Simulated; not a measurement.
## Screened interactions in FeSe2 (1T sheet)

Wanted: the parameters of a Hubbard-Kanamori model for FeSe2 (1T sheet).

Main program and level: unnamed code; non-magnetic PBE, then constrained RPA, plane waves, PAW.

## (1) Starting point

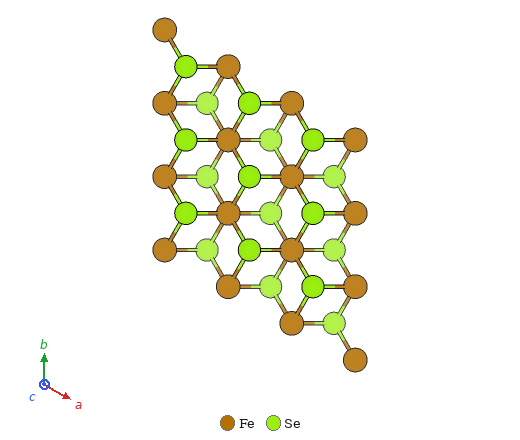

The starting structure, seen from above (iron orange, selenium green). 3×3×1 cells are drawn. Some periodic images of atoms are drawn too.

The cell holds 3 atoms: 1 Fe and 2 Se. Cell: a = 3.345 Å, b = 3.345 Å, c = 29.711 Å, α = 90.0°, β = 90.0°, γ = 120.0°. Vacuum lies along c.

The structure was relaxed with PBE. The structure was generated from a model, not taken from a measurement. The runs that relaxed it are not among those shown. The program's search for lower electronic states was switched off, so nothing shows that the state found is the lowest. The default PAW set here is soft_2. Its files were made with PBE. The Coulomb interaction is cut off across the vacuum.

## (2) PBE bands and orbital weights

This step: DFT, PBE, plane waves, PAW.

Input file input.yaml:

```yaml
crystal:
  lattice:
    - [0.0, -2.36524439, 2.36524439]
    - [2.36524439, 0.0, -2.36524439]
    - [17.15388013, 17.15388013, 17.15388013]
  atoms:
    - { symbol: Fe, position: [0.0, 0.0, 0.318997104] }
    - { symbol: Se, position: [0.3333333333, 0.6666666667, 0.3660360886] }
    - { symbol: Se, position: [0.6666666667, 0.3333333333, 0.2719581195] }
  periodic: [true, true, false]
kpoints:
  mp_grid: { grid: [12, 12, 1] }
  band_path:
    path:
      - [0.0, 0.0, 0.0]
      - [0.5, 0.0, 0.0]
      - [0.33333333, 0.33333333, 0.0]
      - [0.0, 0.0, 0.0]
    npoints: 10
hamiltonian:
  xc: pbe
scf:
  occupations: { method: gaussian, width: 0.08 }
  n_extra_bands: 19
  max_iter: 150
  lower_state_search: "off"
output:
  eigenvalues: true
  forces: true
  stress: true
  fatbands: true
  write_density: true
  write_potential: true
  elf: true
  volumetric_format: npy
```

Run with:

```console
dft run input.yaml --threads 8 --pin off --max-ram 14745MiB --backend cpu --events-out ev --progress --plain --runs-dir out
```

Numbers of over 12 decimals in the logs are rounded to 6 here.

The log of the run:

```text
scf.n_extra_bands = 19 over 24 filled bands (N_el = 48.0): the run solves 43 bands
Engine: dft, aarch64-unknown-linux-gnu
Pseudopotentials: kind: paw
Pseudopotential: Fe, paw, valence charge 16, recommended cutoff 420 eV (normal), Fe.paw
Pseudopotential: Se, paw, valence charge 16, recommended cutoff 420 eV (normal), Se.paw
Functional definition: PBE
  parameter kappa = 0.804
  parameter beta = 0.066725
  exchange = pbe_x(kappa = kappa, mu = beta*pi^2/3)
  correlation = pbe_c(beta = beta)
Crystal: 3 atoms, lattice volume = 287.896 Å³
Basis set: ecut = 420 eV, 5679 PW (Γ), exchange–correlation on 48×48×400 points (8 copies of the dense FFT grid, shifted against one another)
Bands: 43, of which v1, the nominal top of the filled ones, is band 24 counted from 1 (23 counted from 0)
Symmetry: 12 space group operations
Space group: P-3m1 (ITA 164), of the structure as read, at distance tolerance 6.6e-5 Å
k-points: 19 of 144
Non-local potential: Fe, projectors of the file, l = 0: 3, l = 1: 2, l = 2: 3, l = 3: 1
Non-local potential: Se, projectors of the file, l = 0: 2, l = 1: 2, l = 2: 3, l = 3: 1
PAW form: soft (Blöchl's): semilocal exchange-correlation on the pseudo side does not see the compensation charge
PAW one-centre angular grid: Fe, 590 points (default); XC on 64 Gauss nodes
PAW one-centre angular grid: Se, 590 points (default); XC on 64 Gauss nodes
Initial density: superposition of atomic densities (neutral atoms: chi_scale 0, normalization atom), corrected by the library's trained network
Initial wavefunctions: pseudopotential atomic-orbital guess
Functional: x = pbe(κ = 0.804, μ = 0.219515), c = pbe(β = 0.066725)
SCF iter   1: F=—  HF=-15419.108397 eV  |F-HF|=—  |Δ(HF+E_count)|=         —  Δρ=3.54e-3  dr2=3.64e-2  ethr=1.77e-3  ⟨swp⟩=10.5  Hψ=5311  notcnv=0  defer=137
preconditioner: auto → LDOS  [metal: Δε(μ)=0.030 eV  Ē_g=12.719 eV  σ=0.080 eV  W_gap=0.21  n_scr=18 (ndim 8)  ℏωp=9.8 eV  f_vac=0.780  D(μ)=5.94/eV (n_scr^D=18)  β→1.0]
SCF iter   2: F=—  HF=-15419.098976 eV  |F-HF|=—  |Δ(HF+E_count)|=   9.42e-3  Δρ=9.03e-4  dr2=4.92e-3  ethr=7.57e-5  ⟨swp⟩=3.2  Hψ=1567  notcnv=0  defer=242
SCF iter   3: F=—  HF=-15419.100654 eV  |F-HF|=—  |Δ(HF+E_count)|=   1.68e-3  Δρ=1.58e-3  dr2=5.82e-3  ethr=1.03e-5  ⟨swp⟩=3.1  Hψ=1216  notcnv=0  defer=242
SCF iter   4: F=—  HF=-15419.099997 eV  |F-HF|=—  |Δ(HF+E_count)|=   6.58e-4  Δρ=2.68e-4  dr2=1.93e-4  ethr=1.03e-5  ⟨swp⟩=2.4  Hψ=865  notcnv=0  defer=242
SCF iter   5: F=—  HF=-15419.100331 eV  |F-HF|=—  |Δ(HF+E_count)|=   3.34e-4  Δρ=2.17e-4  dr2=6.34e-5  ethr=4.03e-7  ⟨swp⟩=3.2  Hψ=1085  notcnv=0  defer=242
SCF iter   6: F=—  HF=-15419.100246 eV  |F-HF|=—  |Δ(HF+E_count)|=   8.49e-5  Δρ=5.41e-5  dr2=4.25e-6  ethr=1.32e-7  ⟨swp⟩=2.8  Hψ=964  notcnv=0  defer=242
SCF iter   7: F=—  HF=-15419.100251 eV  |F-HF|=—  |Δ(HF+E_count)|=   5.60e-6  Δρ=9.30e-6  dr2=1.31e-7  ethr=8.86e-9  ⟨swp⟩=2.4  Hψ=879  notcnv=0  defer=242
SCF iter   8: F=-15419.100253 eV  HF=-15419.100253 eV  |F-HF|=1.69e-8  |Δ(HF+E_count)|=   1.50e-6  Δρ=5.36e-6  dr2=7.80e-8  ethr=2.08e-10  ⟨swp⟩=30.2  Hψ=9440  notcnv=0
SCF 1 converged in 8 iterations: F = -15419.100253 eV  dr2 = 7.80e-8
  greatest PAW one-centre occupation: 1.000 electrons in one spin orbital (limit 2), on the Fe atom at site 0 (counted from 0), in its partial waves of l = 0
NSCF: frozen V_eff on 31 k-points
WARN: The input density's exchange-correlation potential varies sharply where the density is thin. Do not read a vacuum level from v_tot or v_xc, or from such a field of the output density. On a cell that repeats whose density bears no net charge and no dipole along the vacuum's axis use v_es (v_loc + v_h of the components); under efield.dipole_correction with no amplitude use v_es + v_field, which holds any external [...]
SCF converged after 8 iterations
Free energy (F): -15419.100253 eV
Harris-Foulkes:  -15419.100253 eV  (|F-HF|=1.69e-8)
Internal energy: -15419.080042 eV  (E = F + TS)
E sigma→0 (E₀):  -15419.090148 eV
Entropy (-TS):   -0.020210 eV (-6.737 meV/atom)
Fermi energy:    -5.110166 eV
--- Per-component energies (eV) ---
  E_band       = -1786.211109
  E_kinetic    = 589.478650
  E_local      = -136397.085872  (includes V_loc(G=0)·N_el)
  E_nonlocal   = -972.291379
  E_hartree    = 67601.752401
  E_xc         = -326.204958
  E_vxc        = -348.086621  (∫ρ·V_xc dr)
  E_paw        = -5189.088588  (= ΣΔE_a)
  E_vpaw       = 138.249283  (= ΣTr[D̂ρ^β])
  E_aug_tail   = -0.000360  (compensation charges beyond the density's cutoff)
  E_ewald      = 59274.360064
  E_smearing   = -0.020210  (= −TS)
  E_closure    = -0.000000  (closes the sum)
  Σ components = -15419.100253   (vs F -15419.100253, Δ=0.00e0)
--- Forces (eV/Å), atoms counted from 1 ---
  atom   1  Fe     0.00000000     0.00000000     0.00000000
  atom   2  Se    -0.01775844    -0.01775844    -0.01775844
  atom   3  Se     0.01775844     0.01775844     0.01775844
  max |Σ_I F_I| component: 3.47e-18 eV/Å
--- 2D stress c σ (N/m, compression-positive) ---
        0.051355      -0.025677      -0.025677
       -0.025677       0.051355      -0.025677
       -0.025677      -0.025677       0.051355
  P = ½ c Tr σ = 0.0770 N/m
--- Band table (eV; the first three rows and the last of 19) ---
  k-point 0: bands = [... 20 lower, -6.1521, -6.1521, -5.6550, -4.3357, -4.3357, -2.2046, -2.2046, -0.6719 (-0.6732°), ... 15 higher]
  k-point 1: bands = [... 20 lower, -6.3044, -6.2532, -5.7660, -4.5965, -4.3448, -2.7124, -2.3150, -0.5153 (-0.5168°), ... 15 higher]
  k-point 2: bands = [... 20 lower, -6.4744, -6.0812, -5.9156, -4.8652, -4.4488, -3.5229, -2.5198, -0.1247 (-0.1264°), ... 15 higher]
  k-point 18: bands = [... 20 lower, -7.7479, -7.7479, -5.7122, -5.2017, -5.2017, -3.5799, -3.5799, 1.2034, ... 15 higher]
  ° read free of the cell's end (the report's vacuum.weakly_bound_levels)
```

It took 4.2 s on 8 threads of Arm Neoverse V2, shared host; peak memory 0.96 GiB.

Reading the cycles: dr2 is the Hartree energy of the density residual (eV), the measure of convergence; HF is the Harris–Foulkes estimate of the energy, which meets the free energy F at convergence.

The electronic bands at the labelled points (eV, zero at the Fermi level):

```
point  band 21  band 22  band 23  band 24  band 25  band 26  band 27  band 28
    Γ    -1.04    -1.04    -0.54     0.77     0.77     2.91     2.91     4.44
    M    -2.19    -1.44    -1.14    -0.45    -0.17     2.22     2.42     5.26
    K    -2.64    -2.64    -0.60    -0.09    -0.09     1.53     1.53     6.31
    Γ    -1.04    -1.04    -0.54     0.77     0.77     2.91     2.91     4.44
```

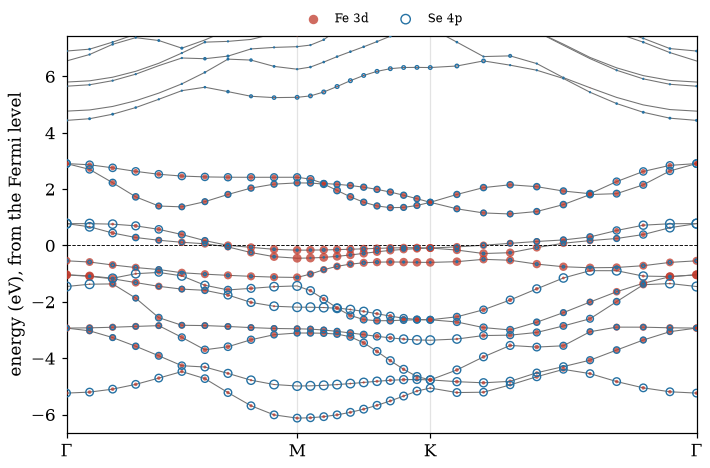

Electronic bands along the path; dots are coloured as in the legend, and their area grows with the weight.

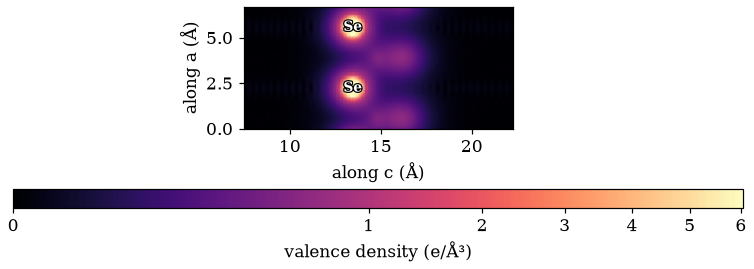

Valence density in the ca plane at fractional y = 0.333, with atoms of Se within 0.2 Å of it. It is the smooth field of the valence electrons, not physical close to the nuclei. The colour scale is stretched toward low values. The far vacuum is left out of the map.

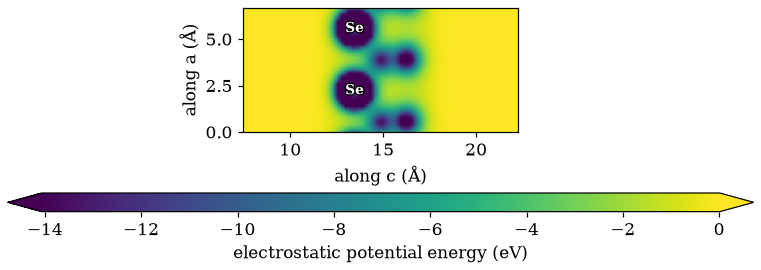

Electrostatic potential energy in the ca plane at fractional y = 0.333, with atoms of Se within 0.2 Å of it. With pseudopotentials it is smooth inside the atoms' cores, unlike the true potential. The far vacuum is left out of the map.

## (3) Constrained RPA: Fe t2g + anion p, bands v8 to c1, 6×6×1 mesh, medium accuracy

Constrained RPA screens the interaction with every transition except those inside the target bands, which a later many-body model would treat itself.

This step: constrained RPA on PBE, plane waves, PAW.

input.yaml, the sections that differ from step 2:

```yaml
kpoints:
  mp_grid: { grid: [12, 12, 1] }
output:
  crpa:
    kmesh: [6, 6, 1]
    target_bands: [v8, c1]
    projections:
      - { species: Fe, l: d, shell: 3, orbitals: [dxz, dyz, dxy] }
      - { species: Se, l: p, shell: 4 }
  local_orbitals:
    kmesh: [12, 12, 1]
    orbitals:
      - { species: Fe, l: d, shell: 3, orbitals: [dxz, dyz, dxy] }
      - { species: Se, l: p, shell: 4 }
    window: { bands: [v8, c1] }
    seedname: lo
# crystal, hamiltonian, scf: as in step 2
```

The log of the run:

```text
[...]
Crystal: 3 atoms, lattice volume = 287.896 Å³
Basis set: ecut = 420 eV, 5679 PW (Γ)
Bands: 43, of which v1, the nominal top of the filled ones, is band 24 counted from 1 (23 counted from 0)
Symmetry: 12 space group operations
[...]
k-points: 19 of 144
[...]
SCF iter   1: F=—  HF=-15419.108310 eV  |F-HF|=—  |Δ(HF+E_count)|=         —  Δρ=3.54e-3  dr2=3.64e-2  ethr=1.77e-3  ⟨swp⟩=10.5  Hψ=5278  notcnv=0  defer=139
[...]
SCF iter   8: F=-15419.100272 eV  HF=-15419.100272 eV  |F-HF|=5.35e-8  |Δ(HF+E_count)|=   1.42e-6  Δρ=5.42e-6  dr2=7.98e-8  ethr=2.08e-10  ⟨swp⟩=19.9  Hψ=6043  notcnv=0
SCF 1 converged in 8 iterations: F = -15419.100272 eV  dr2 = 7.98e-8
[...]
NSCF: frozen V_eff on 22 k-points
[...]
cRPA screening: q 1/36
cRPA screening: q 2/36
cRPA screening: q 6/36 (q-point 3)
cRPA screening: q 10/36 (q-point 4)
cRPA screening: q 12/36 (q-point 8)
cRPA screening: q 14/36 (q-point 9)
cRPA screening: q 18/36 (q-point 10)
cRPA screening: q 22/36 (q-point 11)
cRPA screening: q 26/36 (q-point 12)
cRPA screening: q 28/36 (q-point 15)
cRPA screening: q 30/36 (q-point 16)
cRPA screening: q 34/36 (q-point 17)
cRPA screening: q 36/36 (q-point 22)
SCF converged after 8 iterations
Free energy (F): -15419.100272 eV
[...]
Internal energy: -15419.080062 eV  (E = F + TS)
E sigma→0 (E₀):  -15419.090167 eV
Entropy (-TS):   -0.020210 eV (-6.737 meV/atom)
Fermi energy:    -5.110057 eV
[...]
--- Band table (eV; the first three rows and the last of 19) ---
  k-point 0: bands = [... 20 lower, -6.1520, -6.1520, -5.6549, -4.3356, -4.3356, -2.2045, -2.2045, -0.6701, ... 15 higher]
  k-point 1: bands = [... 20 lower, -6.3043, -6.2531, -5.7659, -4.5964, -4.3447, -2.7123, -2.3149, -0.5135, ... 15 higher]
  k-point 2: bands = [... 20 lower, -6.4743, -6.0811, -5.9155, -4.8651, -4.4487, -3.5228, -2.5197, -0.1231, ... 15 higher]
  k-point 18: bands = [... 20 lower, -7.7478, -7.7478, -5.7121, -5.2016, -5.2016, -3.5798, -3.5798, 1.2035, ... 15 higher]
  the weakly bound empty levels are not read free of the cell's end (no_gap_told)
--- cRPA (band scheme, projected local orbitals): target bands 17..25 (1-based), 9 Wannier function(s), 6×6×1 mesh, 50 bands' worth read of 55 solved, ecut_chi 136.0 eV, v(q+G=0) probe_charge, pair densities all_electron ---
  χ-basis size per q: N_G = 1019..1053
  window electrons = 16.0000, filled by tetrahedron_uncorrected; constrained ε̄⁻¹(q = 0, 0) head = 0.558608; min gauge Gram eig = 0.2750
  Kanamori averages over each shell's own Wannier functions (sites counted from 0, functions from 1):
  Each shell's averages of U are screened by what lies outside the whole window alone: parameters of one model of all the shells.
    Site 0, 3D, 3 of 5 d orbitals (Wannier functions 1, 2, 3; wannier90's mr 2, 3, 5):
      screened: U = 3.8236 eV, U' = 2.6620 eV, J = 0.5709 eV
      screened, to within: U = 6.8e-3 eV, U' = 6.8e-3 eV, J = 1.1e-3 eV
      bare: V = 21.3448 eV, V' = 19.7804 eV, J = 0.7757 eV
    Site 1, 4P, 3 of 3 p orbitals (Wannier functions 4, 5, 6; wannier90's mr 1, 2, 3):
      screened: U = 3.2467 eV, U' = 2.4041 eV, J = 0.2810 eV
      screened, to within: U = 4.5e-3 eV, U' = 4.5e-3 eV, J = 5.0e-4 eV
      bare: V = 10.7138 eV, V' = 8.8723 eV, J = 0.4690 eV
    Site 2, 4P, 3 of 3 p orbitals (Wannier functions 7, 8, 9; wannier90's mr 1, 2, 3):
      screened: U = 3.2467 eV, U' = 2.4041 eV, J = 0.2810 eV
      screened, to within: U = 4.5e-3 eV, U' = 4.5e-3 eV, J = 5.0e-4 eV
      bare: V = 10.7138 eV, V' = 8.8723 eV, J = 0.4690 eV
  Hermiticity witness max|P − P†| over intra, direct and exchange elements: 1.78e-14 eV (screened), 1.12e-16 eV (bare)
  Reality witness max|Im| over intra, direct and exchange elements: 1.80e-12 eV (screened), 9.87e-12 eV (bare)
```

It took 4.6 min on 8 threads; peak memory 2.8 GiB.

Numbers from this step:

| Property | Result |
| --- | --- |
| U | 3.824 eV |
| U prime (inter-orbital) | 2.662 eV |
| J | 0.5709 eV |
| bare V | 21.34 eV |
| bare J | 0.7757 eV |
| stated bound on U | 0.006744 eV |
| U over bare V | 0.1791 |
| electrons in the window | 16.00 |
| head of the constrained inverse dielectric matrix | 0.5586 |
| least eigenvalue of the projection's overlap | 0.2750 |
| target functions | 9 |
| bands in the sums | 50 |
| r.m.s. miss of the model bands | 0.002103 eV |
| width of the target bands | 6.902 eV |
| weight of the projected orbitals in the window | 0.9565 |

On the Fe t2g shell, screening brings the on-site interaction from 21.3 eV down to U = 3.82 eV.

Kanamori averages over each shell's functions. Crpa shells, by row:

```
site  element  shell  orbitals  U (eV)  U' (eV)  J (eV)  bare V (eV)  bare V' (eV)  bare J (eV)  bound on U (eV)
   1       Fe     3D         3   3.824    2.662  0.5709        21.34         19.78       0.7757         0.006744
   2       Se     4P         3   3.247    2.404   0.281        10.71         8.872        0.469          0.00447
   3       Se     4P         3   3.247    2.404   0.281        10.71         8.872        0.469          0.00447
```

Projected local orbitals of the target window. The electronic bands at the labelled points (eV, zero at the Fermi level; # counts the bands kept):

```
point     #5     #6     #7     #8     #9
    Γ  -1.04  -1.04  -0.54   0.77   0.77
    M  -2.19  -1.44  -1.14  -0.45  -0.17
    K  -2.64  -2.64  -0.60  -0.09  -0.09
    Γ  -1.04  -1.04  -0.54   0.77   0.77
```

The same for Kohn-Sham, solved directly:

```
point     #5     #6     #7     #8     #9
    Γ  -1.04  -1.04  -0.54   0.77   0.77
    M  -2.19  -1.44  -1.14  -0.45  -0.17
    K  -2.64  -2.64  -0.60  -0.09  -0.09
    Γ  -1.04  -1.04  -0.54   0.77   0.77
```

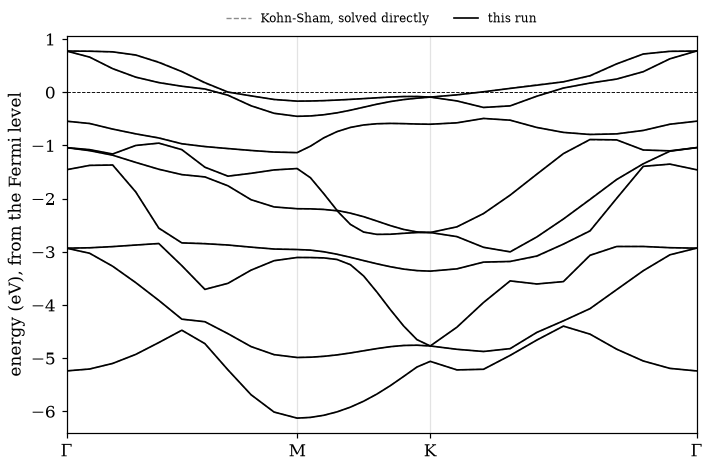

Electronic bands along the path; dashed: Kohn-Sham, solved directly.

Onsite levels, by row:

```
orbital  level less Fermi level (eV)
Fe1 dxz                      -0.9761
Fe1 dyz                      -0.9761
Fe1 dxy                      -0.9761
 Se2 pz                       -2.905
 Se2 px                       -2.905
 Se2 py                       -2.905
 Se3 pz                       -2.905
 Se3 px                       -2.905
 Se3 py                       -2.905
```

Largest distinct elements between sites. Hoppings, by row:

```
   from       to     cell  distance (Å)   t (eV)
 Se3 py   Se2 py  -1 -1 0         4.768   0.6764
 Se2 px  Fe1 dxz    0 1 0         2.384  -0.6395
 Se2 py   Se3 py    0 0 0         3.397   0.4159
 Se3 px   Se3 py  -1 -1 0         3.345   -0.381
 Se2 px   Se2 px   0 -1 0         3.345   0.3581
 Se2 px   Se2 py  -1 -1 0         3.345  -0.2422
Fe1 dxz  Fe1 dxz    0 1 0         3.345  -0.2249
 Se3 pz   Se2 py   0 -1 0         3.397   0.1965
 Se3 py  Fe1 dyz   -1 0 0         5.297  -0.1007
 Se2 py   Se3 py    2 1 0         7.503   0.0859
 Se3 py   Se3 py    0 1 0         3.345  -0.0847
 Se2 py  Fe1 dxz    1 0 0         4.108  -0.0741
```

[end of part 1 of 2]

[Paths, hosts, dates, memory and timing lines, banners, echoed tables and standing remarks are left out of the program output.]

[Logs are printed without paths, hosts, clocks, repeated set-up lines and the standing remarks that a program may print on its own settings, such as how far it seeks lower states.]

[Runs of the session that timed out or met a known fault of the program may be left out.]

[Hosts, paths, dates, database ids (printed as entryN), source tags and the programs' standing remarks are cut or masked in the printed files.]
